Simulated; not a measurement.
# C2H7OSi (SMILES CC[SiH]O) (doublet): what the fields show

The calculation's input:

```
crystal:
  periodic: [false, false, false]
  atoms:
    - {symbol: C, position_ang: [-1.516002, -0.583296, 1.690823]}
    - {symbol: C, position_ang: [-0.210332, 0.227551, 1.651519]}
    - {symbol: O, position_ang: [-0.686381, 1.446287, -0.892904]}
    - {symbol: Si, position_ang: [0.482152, 0.550647, -0.081733]}
    - {symbol: H, position_ang: [-1.376998, -1.584759, 1.267167]}
    - {symbol: H, position_ang: [-1.877593, -0.705275, 2.719022]}
    - {symbol: H, position_ang: [0.573704, -0.273488, 2.235758]}
    - {symbol: H, position_ang: [-0.361899, 1.210678, 2.121965]}
    - {symbol: H, position_ang: [1.770443, 1.327136, 0.029958]}
    - {symbol: H, position_ang: [-0.467340, 1.699819, -1.800481]}
    - {symbol: H, position_ang: [-2.305508, -0.088022, 1.115826]}
basis:
  gaussian: {orbitals: def2-TZVPD}
output: {forces: true, orbitals: {seedname: orbitals}}
hamiltonian: {xc: {name: PBE0}}
magnetization: {spin_polarized: true, initial_magnetization: 1}
```

Command:

```sh
dft run input.yaml --threads 2 --pin off --max-ram 4350MiB --events-out events.jsonl --progress --plain --runs-dir runs
```

Geometry: B3LYP/6-31G*.

These are results of isolated molecule in a Gaussian basis; Kohn-Sham density functional theory, functional PBE0, not measurements.

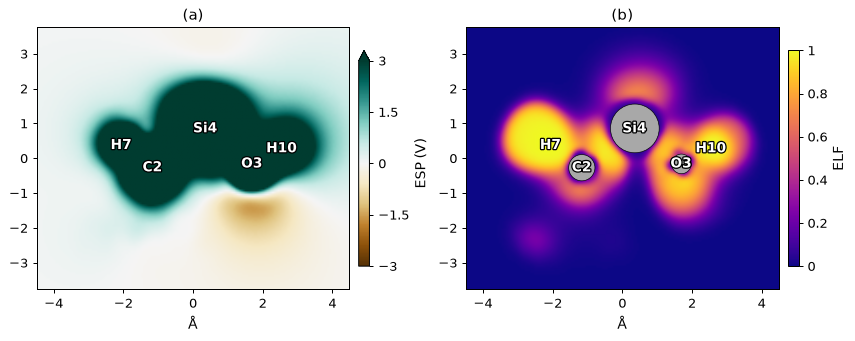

Figure 1. (a) molecular electrostatic potential; (b) electron localisation function on the plane of atoms C2, Si4 and O3. Grey discs cover the atomic cores in the ELF map.

**What does the map show?**

Atoms in the plane: C, O, Si and H. Si–O (1.68 Å): the ELF peaks at about 0.85 between the atoms (a polar covalent bond). C–Si (1.89 Å): the ELF peaks at about 0.95 between the atoms: a shared electron pair. O–H (0.97 Å): the ELF climbs to about 1 towards the hydrogen, as it does in any bond to H; a covalent bond by its length. C–H (1.10 Å): the ELF climbs to about 1 towards the hydrogen: a covalent bond by its length. The ELF also peaks beside O3, away from the bonds: non-bonding electrons, paired or unpaired. In this plane, outside the dense part of the molecule, the potential is most negative (−1.6 V) near O3.

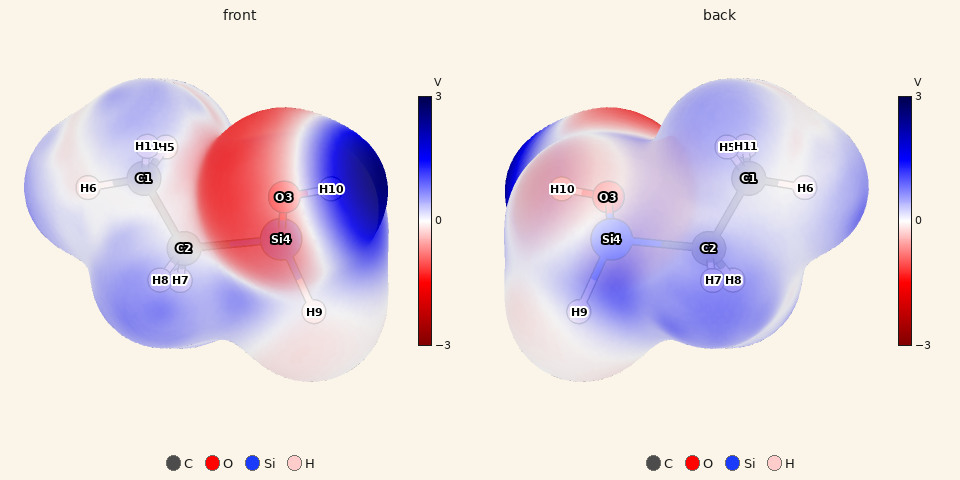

Figure 2. The molecular electrostatic potential painted on the density surface at 0.002 e/bohr³, seen from the front and from behind; red is negative and blue positive.

**Where is the surface potential most negative and most positive?**

The most negative region (about −1.3 V) lies over O3, the most positive (about +2.6 V) over H10. O3 is a likely acceptor of a hydrogen bond.

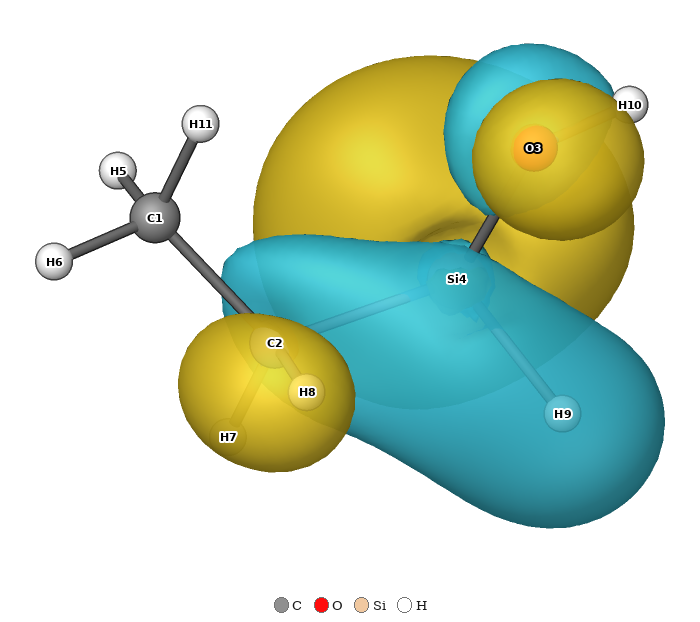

Figure 3. The HOMO (α) at ±0.08 Å⁻³ᐟ² (yellow and cyan are the two phases), seen at a tilt.

**Describe this orbital and give its energy.**

Its weight (Hirshfeld) is mainly on Si4 (about 70 %), O3 (about 10 %), H9 (about 10 %) and C2 (about 10 %). Its energy is −5.63 eV.

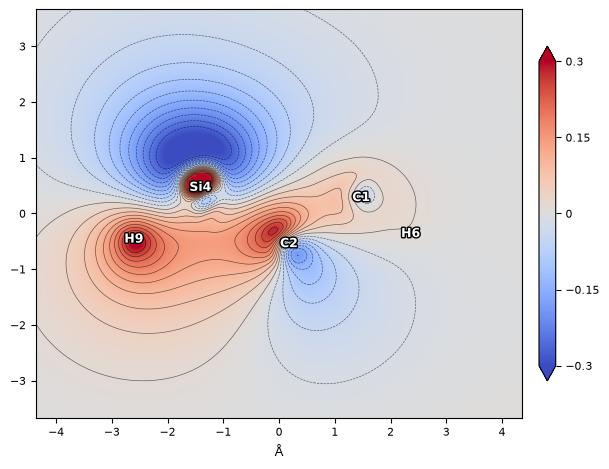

Figure 4. The LUMO (β) on the plane of atoms C2, C1 and H6 (values in Å⁻³ᐟ²; the overall sign is arbitrary).

**Describe this orbital and give its energy.**

Its weight (Hirshfeld) is mainly on Si4 (about 70 %), O3 (about 10 %), H9 (about 10 %) and C2 (about 5 %). Its energy is −1.89 eV.

The run behind this (11 atoms in its input) took 9.3 s of wall time on 2 threads of Arm Neoverse V1. The host was shared, so the time is rough. The program was a development build.
